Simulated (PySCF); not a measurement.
**What a change does: excited-state calculation on Si₂PNH₈**

System: Si₂PNH₈, SMILES N[SiH2]P[SiH3].
Method of run 1: TDDFT HF/def2-SVPD, vertical, gas phase, core orbitals frozen in the response (PySCF 2.14.0).

The geometry comes from this level: PBE0-D3(BJ)/def2-SVP. Text and figures count atoms from 1; the logs count them from 0 in places.

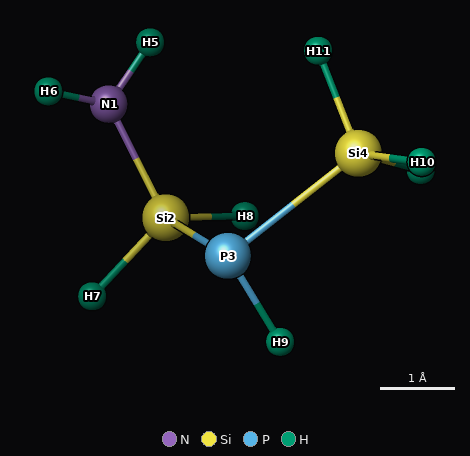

Fig. 1: The structure as given in the input (ball-and-stick view, seen at a tilt; atoms are numbered from 1 in the order of the input).

Input file, run 1:
```
{"job": {"kind": "uv", "xc": "HF", "basis": "def2-SVPD", "ip": true}, "charge": 0, "multiplicity": 1}
N      1.988358     0.631896     0.766392
Si     1.213948    -0.701975    -0.008749
P     -0.463637    -0.057173    -1.412273
Si    -1.934403     0.427161     0.228751
H      1.555771     1.055389     1.579369
H      2.480314     1.325877     0.214820
H      2.203851    -1.425508    -0.861913
H      0.706061    -1.602841     1.070974
H     -0.961290    -1.376395    -1.657821
H     -3.243068     0.855788    -0.349970
H     -1.359602     1.571776     1.003671
H     -2.172603    -0.705652     1.177713
```

The first line tells a small driver script what to run in PySCF; the rest is the geometry in Å.

Launched with:
```bash
OMP_NUM_THREADS=1 python <driver script> task.json out
```

Hardware: 1 CPU thread, shared host.

Output (run 1):
```
final grid: 89752 points
cycle   1  E = -977.3700659632  dE = -1.544e-01  |g| = 3.451e-01  |ddm| = 3.588e+00
cycle   2  E = -977.4188424882  dE = -4.878e-02  |g| = 1.103e-01  |ddm| = 7.840e-01
cycle   3  E = -977.4238846131  dE = -5.042e-03  |g| = 4.781e-02  |ddm| = 3.158e-01
cycle   4  E = -977.4248132835  dE = -9.287e-04  |g| = 1.045e-02  |ddm| = 1.380e-01
cycle   5  E = -977.4248720925  dE = -5.881e-05  |g| = 3.115e-03  |ddm| = 2.972e-02
cycle   6  E = -977.4248808282  dE = -8.736e-06  |g| = 8.988e-04  |ddm| = 1.241e-02
cycle   7  E = -977.4248817173  dE = -8.891e-07  |g| = 2.277e-04  |ddm| = 3.997e-03
cycle   8  E = -977.4248817706  dE = -5.331e-08  |g| = 5.052e-05  |ddm| = 1.187e-03
cycle   9  E = -977.4248817733  dE = -2.696e-09  |g| = 1.570e-05  |ddm| = 2.671e-04
cycle  10  E = -977.4248817736  dE = -2.576e-10  |g| = 4.369e-06  |ddm| = 8.624e-05
converged SCF energy = -977.4248817736

Static polarisability (au): isotropic 87.989, principal 76.235 86.530 101.203

Singlet excitations
state   eV       nm        f      main configurations
  1   6.6185    187.3   0.01870   H->L 0.37, H->L+5 0.24
  2   7.1486    173.4   0.08911   H->L+1 0.46, H->L+2 0.12, H->L+10 0.11
  3   7.1796    172.7   0.02795   H->L+2 0.35, H->L+1 0.13, H-1->L 0.11
  4   7.4485    166.5   0.10681   H->L+3 0.55, H->L+2 0.11, H->L 0.09
  5   7.6221    162.7   0.01749   H-1->L 0.25, H->L+2 0.15, H->L+4 0.13
  6   7.7739    159.5   0.06895   H->L+4 0.49, H->L+5 0.10
  7   8.0008    155.0   0.14360   H-1->L+2 0.39, H-1->L+3 0.11
  8   8.3216    149.0   0.15814   H-1->L+1 0.33, H-1->L+2 0.15
  9   8.5003    145.9   0.37287   H-1->L+3 0.30, H-1->L+2 0.09
 10   8.6383    143.5   0.00549   H-2->L 0.11, H->L 0.11, H-1->L+7 0.10

Triplet excitations (Tamm-Dancoff, eV): 5.3977 5.7555 6.5667 6.7585
Vertical ionisation energy (delta-SCF) = 8.2274 eV
```

For run 2 the input was changed thus:
```diff
-"xc": "HF"
+"xc": "B3LYP"
```

What does this change do to the results?

The total energies belong to different methods, so their difference says nothing on which is more stable or more accurate. The HOMO goes from −9.57 to −6.84 eV. The LUMO goes from 2.29 to −0.32 eV. The lowest excitation goes from 6.62 to 5.55 eV. The strongest computed line goes from 8.50 to 6.69 eV (the strongest in each run, whichever transition that is). The method changes from HF to B3LYP. The SCF takes 12 iterations against 10.

Output (run 2):
```
coarse grid: 10896 points
cycle   1  E = -979.5175813186  dE = -7.489e-02  |g| = 4.309e-01  |ddm| = 3.853e+00
cycle   2  E = -979.4640366717  dE =  5.354e-02  |g| = 6.451e-01  |ddm| = 1.768e+00
cycle   3  E = -979.5594526421  dE = -9.542e-02  |g| = 5.578e-02  |ddm| = 1.057e+00
cycle   4  E = -979.5602158934  dE = -7.633e-04  |g| = 2.118e-02  |ddm| = 1.389e-01
cycle   5  E = -979.5603735592  dE = -1.577e-04  |g| = 4.243e-03  |ddm| = 5.444e-02
cycle   6  E = -979.5603809767  dE = -7.417e-06  |g| = 8.842e-04  |ddm| = 1.097e-02
final grid: 89752 points
cycle   7  E = -979.6743695918  dE = -1.210e-05  |g| = 2.981e-03  |ddm| = 3.979e-02
cycle   8  E = -979.6743667034  dE =  2.888e-06  |g| = 4.700e-03  |ddm| = 9.360e-03
cycle   9  E = -979.6743716764  dE = -4.973e-06  |g| = 2.022e-04  |ddm| = 6.232e-03
cycle  10  E = -979.6743716879  dE = -1.148e-08  |g| = 1.043e-04  |ddm| = 7.106e-04
cycle  11  E = -979.6743716919  dE = -4.080e-09  |g| = 1.895e-05  |ddm| = 2.563e-04
cycle  12  E = -979.6743716921  dE = -1.219e-10  |g| = 3.704e-06  |ddm| = 4.358e-05
converged SCF energy = -979.6743716921

Static polarisability (au): isotropic 95.509, principal 81.267 93.073 112.188

Singlet excitations
state   eV       nm        f      main configurations
  1   5.5500    223.4   0.00008   H->L 0.96
  2   5.8826    210.8   0.02932   H->L+1 0.93
  3   6.0574    204.7   0.00428   H->L+2 0.92
  4   6.1275    202.3   0.01120   H-1->L 0.91
  5   6.1934    200.2   0.02166   H->L+3 0.70, H->L+4 0.17
  6   6.4931    190.9   0.06750   H->L+4 0.67, H->L+3 0.12, H-1->L+3 0.11
  7   6.5767    188.5   0.01926   H-1->L+2 0.70, H-1->L+1 0.18
  8   6.6943    185.2   0.10647   H-1->L+1 0.67, H-1->L+2 0.20
  9   6.8419    181.2   0.06861   H-1->L+3 0.73
 10   7.0570    175.7   0.00487   H-1->L+4 0.81, H->L+5 0.12

Triplet excitations (Tamm-Dancoff, eV): 5.1770 5.3505 5.5074 5.8180
Vertical ionisation energy (delta-SCF) = 8.8316 eV
```

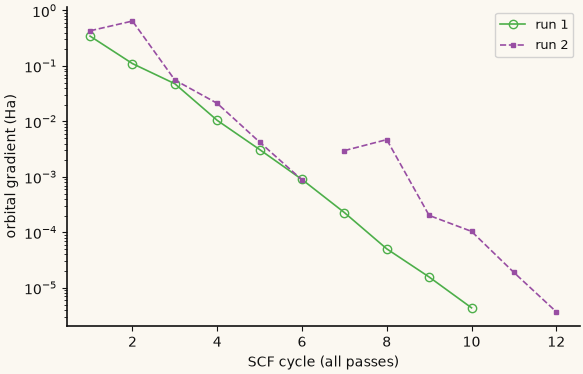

Fig. 2: Convergence of the two runs: orbital gradient against the SCF cycle. A break in a curve parts two SCF passes (coarse and final grid). Run 1 takes 10 cycles in all, and run 2 takes 12.

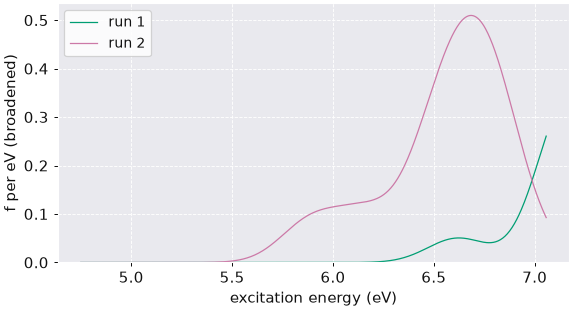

Fig. 3: Absorption of the two runs from their computed states, each broadened by a Gaussian of 0.35 eV full width; the range ends where the shorter list of states ends.

The two runs side by side:

| quantity | run 1 | run 2 |
| --- | --- | --- |
| outcome | converged | converged |
| total energy (hartree) | −977.424882 | −979.674372 |
| HOMO (eV) | −9.57 | −6.84 |
| LUMO (eV) | 2.29 | −0.32 |
| dipole moment (D) | 0.84 | 0.85 |
| lowest excitation (eV) | 6.62 | 5.55 |
| SCF iterations | 10 | 12 |
| strongest computed line (eV) | 8.50 | 6.69 |
| basis functions | 156 | 156 |
| wall time (shared host) | 26 s | 78 s |

Hardware for the timed runs behind this: one thread of Arm Neoverse N1. The machines were shared with other jobs.
